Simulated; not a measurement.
Single-point calculation of SrTe

The run: single-point calculation of SrTe (Fm-3m, 2 atoms in the cell). Method and program: independent-particle optics of PBE with spin-orbit coupling bands, plane waves, PAW.

The structure was built on a prototype by a generator. The geometry comes from this level: r2SCAN.

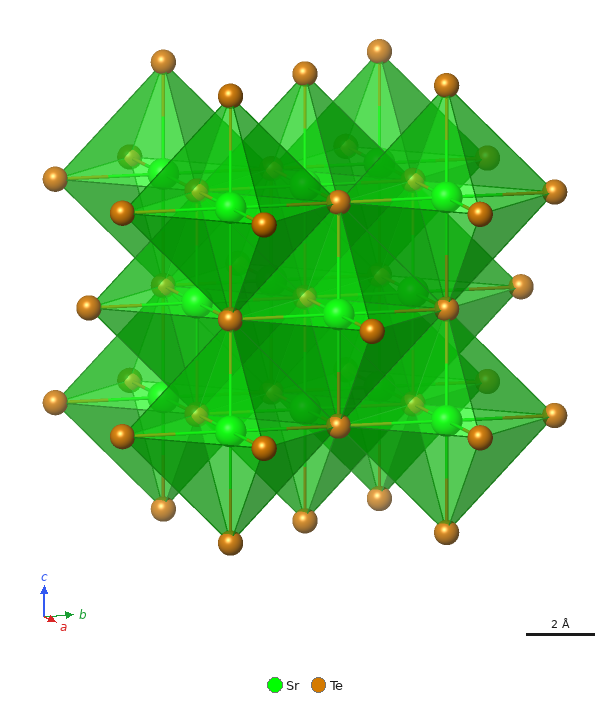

**Figure 1.** The structure (polyhedral view of the cell 4 times as large as that of the calculation, set on its symmetry axes, seen slightly off an axis; polyhedra are completed across the faces of the cell). An atom can appear more than once, as a periodic image.

Input file:
```yaml
crystal:
  lattice:
    - [0.0, 3.352758202, 3.352758202]
    - [3.352758202, 0.0, 3.352758202]
    - [3.352758202, 3.352758202, 0.0]
  atoms:
    - { symbol: Sr, position: [0.0, 0.0, 0.0] }
    - { symbol: Te, position: [0.5, 0.5, 0.5] }
kpoints:
  mp_grid: { grid: [4, 4, 4] }
hamiltonian:
  xc: pbe
scf:
  occupations: { method: fixed }
  n_extra_bands: 24
magnetization:
  noncollinear: true
  spin_orbit: true
output:
  optics: { e_range: [0, 14], de: 0.05, sigma: 0.1, bands: scf }
```

Run as:
```bash
dft run input.yaml --threads 4 --pin off --max-ram 3686MiB --backend cpu --events-out ev --progress --plain --runs-dir out
```

Output:
```
scf.n_extra_bands = 24 over 26 filled bands (N_el = 26.0): the run solves 50 bands
Engine: dft, aarch64-unknown-linux-gnu
Pseudopotentials: kind: paw_fr
Pseudopotential: Sr, paw_fr, valence charge 10, recommended cutoff 420 eV (normal), Sr.paw#standard-fr
Pseudopotential: Te, paw_fr, valence charge 16, recommended cutoff 420 eV (normal), Te.paw#standard-fr
Functional definition: PBE
  parameter kappa = 0.804
  parameter beta = 0.06672455060314922
  exchange = pbe_x(kappa = kappa, mu = beta*pi^2/3)
  correlation = pbe_c(beta = beta)
non-collinear run that drives no moment, with spin-orbit: no starting moment large enough to seed its density (crystal.atoms[].spin), no starting occupations that ask for one, no magnetisation constraint and no magnetic field, so the semilocal B_xc is pinned to zero
Crystal: 2 atoms, lattice volume = 75.377 Å³
Basis set: ecut = 420 eV, 1459 PW (Γ)
Bands: 50, of which v1, the nominal top of the filled ones, is band 26 counted from 1 (25 counted from 0)
Symmetry: 48 space group operations + 48 with time reversal
Magnetic group: BNS 225.117 (UNI 1619), of the structure as read, at distance tolerance 4.2e-5 Å
k-points: 8 of 64
Projection manifold: j_resolved (fully-relativistic pseudo-atomic orbitals)
Non-local potential: Sr, projectors of the file, l = 0: 3, l = 1: 4, l = 2: 4
Non-local potential: Te, projectors of the file, l = 0: 2, l = 1: 4, l = 2: 4, l = 3: 4
PAW form: soft (Blöchl's): semilocal exchange-correlation on the pseudo side does not see the compensation charge
PAW one-centre angular grid: Sr, 110 points (default); XC on 64 Gauss nodes
PAW one-centre angular grid: Te, 590 points (default); XC on 64 Gauss nodes
Initial density: superposition of atomic densities (chi_scale 0.1, normalization cell, long waves kept (reshape's long-wave potential 0.00 eV rms))
Initial wavefunctions: pseudopotential atomic-orbital guess
Functional: x = pbe(κ = 0.804, μ = 0.2195149727645171), c = pbe(β = 0.06672455060314922)
SCF iter   1: F=—  HF=-10531.386331 eV  |F-HF|=—  |Δ(HF+E_count)|=         —  Δρ=2.97e-2  dr2=1.13e0  dr2_m=0.00e0 (ungated)  ethr=3.10e-3  |M|=0.00e0 ∫|m|=0.00e0 μB  |m|>n=0.0e0 m-floor=0.0e0 τ_xc=0.0e0  β_m=0.30  ⟨swp⟩=6.8  Hψ=852  notcnv=0  defer=152
preconditioner: auto → none  [insulator: Δε(μ)=0.756 eV  Ē_g=11.205 eV  n_scr=14 (ndim 8)  ℏωp=12.1 eV  f_vac=0.000  ε∞_Penn≈2.2]
SCF iter   2: F=—  HF=-10531.015106 eV  |F-HF|=—  |Δ(HF+E_count)|=   3.71e-1  Δρ=1.49e-2  dr2=2.04e-1  dr2_m=0.00e0 (ungated)  ethr=3.10e-3  |M|=0.00e0 ∫|m|=0.00e0 μB  |m|>n=0.0e0 m-floor=0.0e0 τ_xc=0.0e0  β_m=0.39  ⟨swp⟩=3.9  Hψ=343  notcnv=0  defer=144
SCF iter   3: F=—  HF=-10530.975707 eV  |F-HF|=—  |Δ(HF+E_count)|=   3.94e-2  Δρ=6.13e-3  dr2=2.69e-2  dr2_m=0.00e0 (ungated)  ethr=7.84e-4  |M|=0.00e0 ∫|m|=0.00e0 μB  |m|>n=0.0e0 m-floor=0.0e0 τ_xc=0.0e0  β_m=0.59  ⟨swp⟩=3.6  Hψ=242  notcnv=0  defer=152
SCF iter   4: F=—  HF=-10530.982848 eV  |F-HF|=—  |Δ(HF+E_count)|=   7.14e-3  Δρ=8.00e-4  dr2=5.62e-4  dr2_m=0.00e0 (ungated)  ethr=1.03e-4  |M|=0.00e0 ∫|m|=0.00e0 μB  |m|>n=0.0e0 m-floor=0.0e0 τ_xc=0.0e0  β_m=0.65  ⟨swp⟩=2.6  Hψ=205  notcnv=0  defer=156
SCF iter   5: F=—  HF=-10530.983147 eV  |F-HF|=—  |Δ(HF+E_count)|=   2.99e-4  Δρ=1.37e-4  dr2=7.31e-6  dr2_m=0.00e0 (ungated)  ethr=2.16e-6  |M|=0.00e0 ∫|m|=0.00e0 μB  |m|>n=0.0e0 m-floor=0.0e0 τ_xc=0.0e0  β_m=0.73  ⟨swp⟩=3.6  Hψ=218  notcnv=0  defer=158
SCF iter   6: F=—  HF=-10530.983160 eV  |F-HF|=—  |Δ(HF+E_count)|=   1.23e-5  Δρ=3.12e-5  dr2=4.64e-7  dr2_m=0.00e0 (ungated)  ethr=2.81e-8  |M|=0.00e0 ∫|m|=0.00e0 μB  |m|>n=0.0e0 m-floor=0.0e0 τ_xc=0.0e0  β_m=0.74  ⟨swp⟩=2.0  Hψ=241  notcnv=0  defer=158
SCF iter   7: F=—  HF=-10530.983208 eV  |F-HF|=—  |Δ(HF+E_count)|=   4.80e-5  Δρ=4.64e-6  dr2=2.17e-8  dr2_m=0.00e0 (ungated)  ethr=1.78e-9  |M|=0.00e0 ∫|m|=0.00e0 μB  |m|>n=0.0e0 m-floor=0.0e0 τ_xc=0.0e0  β_m=0.87  ⟨swp⟩=2.0  Hψ=286  notcnv=0  defer=150
SCF iter   8: F=—  HF=-10530.983208 eV  |F-HF|=—  |Δ(HF+E_count)|=   5.73e-9  Δρ=1.27e-6  dr2=1.84e-9  dr2_m=0.00e0 (ungated)  ethr=8.34e-11  |M|=0.00e0 ∫|m|=0.00e0 μB  |m|>n=0.0e0 m-floor=0.0e0 τ_xc=0.0e0  β_m=0.88  ⟨swp⟩=2.0  Hψ=238  notcnv=0  defer=150
SCF iter   9: F=—  HF=-10530.983208 eV  |F-HF|=—  |Δ(HF+E_count)|=  6.04e-10  Δρ=2.03e-7  dr2=4.46e-11  dr2_m=0.00e0 (ungated)  ethr=7.07e-12  |M|=0.00e0 ∫|m|=0.00e0 μB  |m|>n=0.0e0 m-floor=0.0e0 τ_xc=0.0e0  β_m=0.94  ⟨swp⟩=2.9  Hψ=250  notcnv=0  defer=150
SCF iter  10: F=-10530.983208 eV  HF=-10530.983208 eV  |F-HF|=5.46e-12  |Δ(HF+E_count)|=  2.73e-11  Δρ=4.39e-8  dr2=1.68e-12  dr2_m=0.00e0 (ungated)  ethr=1.00e-12  |M|=0.00e0 ∫|m|=0.00e0 μB  |m|>n=0.0e0 m-floor=0.0e0 τ_xc=0.0e0  ⟨swp⟩=17.4  Hψ=1628  notcnv=0
SCF 1 converged in 10 iterations: F = -10530.983208 eV  dr2 = 1.68e-12
  greatest PAW one-centre occupation: 0.997 electrons in one spin orbital (limit 2), on the Te atom at site 1 (counted from 0), in its partial waves of l = 2
```

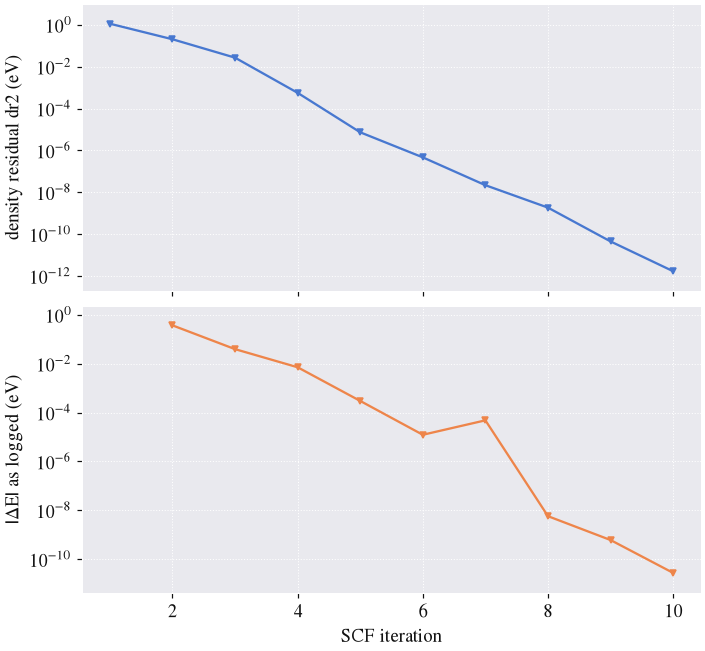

**Figure 2.** Convergence of the self-consistent field: density residual dr2 and size of the energy change against the SCF iteration. The residual falls at every step.

```
Optics k sum: 0 of 8 k-points
Optics k sum: 1 of 8 k-points
Optics k sum: 2 of 8 k-points
Optics k sum: 3 of 8 k-points
Optics k sum: 4 of 8 k-points
Optics k sum: 5 of 8 k-points
Optics k sum: 6 of 8 k-points
Optics k sum: 7 of 8 k-points
Optics k sum: 8 of 8 k-points
Optics k sum: 0 of 8 k-points
Optics k sum: 1 of 8 k-points
Optics k sum: 2 of 8 k-points
Optics k sum: 3 of 8 k-points
Optics k sum: 4 of 8 k-points
Optics k sum: 5 of 8 k-points
Optics k sum: 6 of 8 k-points
Optics k sum: 7 of 8 k-points
Optics k sum: 8 of 8 k-points
SCF converged after 10 iterations
Magnetization: |M| = 0.0000 μB,  M = (+0.0000, +0.0000, +0.0000) μB
Absolute magnetization: 0.0000 μB (∫|m|)
  site 0: m = (+0.0000, +0.0000, +0.0000) μB, |m| = 0.0000 μB  (R = 1.38 Å)
  site 1: m = (+0.0000, +0.0000, +0.0000) μB, |m| = 0.0000 μB  (R = 1.38 Å)
Free energy (F): -10530.983208 eV
Harris-Foulkes:  -10530.983208 eV  (|F-HF|=5.46e-12)
Internal energy: -10530.983208 eV  (E = F + TS)
E sigma→0 (E₀):  -10530.983208 eV
Fermi energy:    6.773430 eV
--- Per-component energies (eV) ---
  E_band       = -378.033709
  E_kinetic    = 425.991511
  E_local      = -2118.617550  (includes V_loc(G=0)·N_el)
  E_nonlocal   = -107.392775
  E_hartree    = 1055.616393
  E_xc         = -298.264525
  E_vxc        = -267.041402  (∫ρ·V_xc dr)
  E_paw        = -7361.364025  (= ΣΔE_a)
  E_vpaw       = -422.206030  (= ΣTr[D̂ρ^β])
  E_aug_tail   = -0.000181  (compensation charges beyond the density's cutoff)
  E_ewald      = -2126.952055
  E_smearing   = -0.000000  (= −TS)
  E_closure    = -0.000000  (closes the sum)
  Σ components = -10530.983208   (vs F -10530.983208, Δ=0.00e0)
--- Band table (eV; the first three rows and the last of 8) ---
  k-point 0: bands = ["-29.4157", "-29.4157", "-29.4157", "-29.4157", "-28.1790", "-28.1790", "-27.9540", "-27.9540", "-27.9540", "-27.9540", "-27.9476", "-27.9476", "-10.9569", "-10.9569", "-9.8080", "-9.8080", "-9.8080", "-9.8080", "-3.3959", "-3.3959", "5.9087", "5.9087", "6.7734", "6.7734", "6.7734", "6.7734", "9.2727", "9.2727", "9.7937", "9.7937", "9.7937", "9.7937", "9.8261", "9.8261", "10.4340", "10.4340", "10.4340", "10.4340", "13.9597", "13.9597", "17.9999", "17.9999", "18.3064", "18.3064", "18.3064", "18.3064", "18.5424", "18.5424", "18.5424", "18.5424"]
  k-point 1: bands = ["-29.4157", "-29.4157", "-29.4156", "-29.4156", "-28.1770", "-28.1770", "-27.9540", "-27.9540", "-27.9539", "-27.9539", "-27.9475", "-27.9475", "-10.9746", "-10.9746", "-9.8519", "-9.8519", "-9.8105", "-9.8105", "-3.1100", "-3.1100", "4.7029", "4.7029", "5.7092", "5.7092", "6.0995", "6.0995", "9.7281", "9.7281", "10.5221", "10.5221", "10.5251", "10.5251", "11.5227", "11.5227", "11.8315", "11.8315", "11.8864", "11.8864", "14.7294", "14.7294", "15.7969", "15.7969", "15.8858", "15.8858", "16.2019", "16.2019", "18.5862", "18.5862", "18.6415", "18.6415"]
  k-point 2: bands = ["-29.4157", "-29.4157", "-29.4155", "-29.4155", "-28.1751", "-28.1751", "-27.9541", "-27.9541", "-27.9538", "-27.9538", "-27.9474", "-27.9474", "-10.9929", "-10.9929", "-9.8929", "-9.8929", "-9.8130", "-9.8130", "-2.7918", "-2.7918", "3.6885", "3.6885", "5.2464", "5.2464", "5.6392", "5.6392", "10.3507", "10.3507", "11.6238", "11.6238", "11.8272", "11.8272", "11.8287", "11.8287", "13.1051", "13.1051", "13.1643", "13.1643", "14.1221", "14.1221", "14.3624", "14.3624", "15.4493", "15.4493", "17.1648", "17.1648", "17.2542", "17.2542", "18.5982", "18.5982"]
  k-point 7: bands = ["-29.4161", "-29.4161", "-29.4156", "-29.4156", "-28.1794", "-28.1794", "-27.9539", "-27.9539", "-27.9474", "-27.9474", "-27.9472", "-27.9472", "-10.9981", "-10.9981", "-9.8685", "-9.8685", "-9.8563", "-9.8563", "-2.8684", "-2.8684", "4.6128", "4.6128", "5.1113", "5.1113", "5.1943", "5.1943", "10.3743", "10.3743", "10.4810", "10.4810", "10.9376", "10.9376", "12.1668", "12.1668", "12.6274", "12.6274", "14.0335", "14.0335", "14.5848", "14.5848", "15.2263", "15.2263", "15.3096", "15.3096", "17.9547", "17.9547", "18.0484", "18.0484", "18.1398", "18.1398"]
```

File optics_head.txt:
```
# E[eV]	eps2_xx	eps2_yy	eps2_zz	eps2_xy	eps2_xz	eps2_yz	eps1_xx	eps1_yy	eps1_zz	eps1_xy	eps1_xz	eps1_yz	loss_summed_bands_xx	loss_summed_bands_yy	loss_summed_bands_zz
# format = dft-optics/6
# eps_inf(xx yy zz) = 6.466775 6.466775 6.466775
# eps_inf_bands = summed_by_request
# eps_inf_summed_bands(xx yy zz) = 6.466775 6.466775 6.466775
# k_sum = mesh_cells
# eps2_relative_error = 0.0066
# eps_inf_relative_error = 0.0037
# f_sum_n_eff(xx yy zz) = 14.448475 14.448475 14.448475 of n_electrons = 26.000000
# f_sum_n_eff_momentum_only(xx yy zz) = 13.512453 13.512453 13.512453
# loss_f_sum_n_eff(xx yy zz) = 14.448776 14.448776 14.448776
# perfect_screening_sum(xx yy zz) = 0.845363 0.845363 0.845363
# perfect_screening_sum_on_rows(xx yy zz) = 0.845355 0.845355 0.845355
# the maxima of the summed bands' own loss function (the loss_summed_bands columns) are measured between the rows too: peak_sampling_summed_bands says what part of their heights the rows count for, and missed_extrema_summed_bands lists those of which they count for under four fifths, the half width
# peak_sampling_summed_bands_xx(least_part_sampled least_sampled_at_ev n_extrema n_missed) = 9.828989e-1 10.625263720872521 14 0
# peak_sampling_summed_bands_yy(least_part_sampled least_sampled_at_ev n_extrema n_missed) = 9.828989e-1 10.625263720872523 14 0
# peak_sampling_summed_bands_zz(least_part_sampled least_sampled_at_ev n_extrema n_missed) = 9.828989e-1 10.625263720872521 14 0
# n_bands = 50
# the loss_summed_bands columns' heights are not shown to be converged in n_bands (the SCF's count)
# valid_up_to_ev = 10.808119
# loss_band_truncation_warned_of = loss_summed_bands_xx loss_summed_bands_yy loss_summed_bands_zz
# least_direct_gap_ev = 2.241812e0 at k(fractional) = 0.000000 -0.500000 -0.500000, k_point = 6, channel = 0, bands = 25 26 (counted from 0)
# evaluated_top_ev = 50.250000
# all_electron_strengths = true
```

Results in brief:

```csv
quantity,value
outcome,converged
space group (tolerance 0.01 Å),Fm-3m (225)
electrons treated,26
free energy,−10530.9832 eV
Fermi energy,6.773 eV
gap on the k-point mesh,1.49 eV
net moment of the cell,0.00 μB
integrated absolute moment,0.00 μB
hardware,"4 threads of Arm Neoverse V2, 24 GiB of memory available, shared host"
wall time,8.5 s (CPU time 30 s)
peak memory,0.67 GiB
```
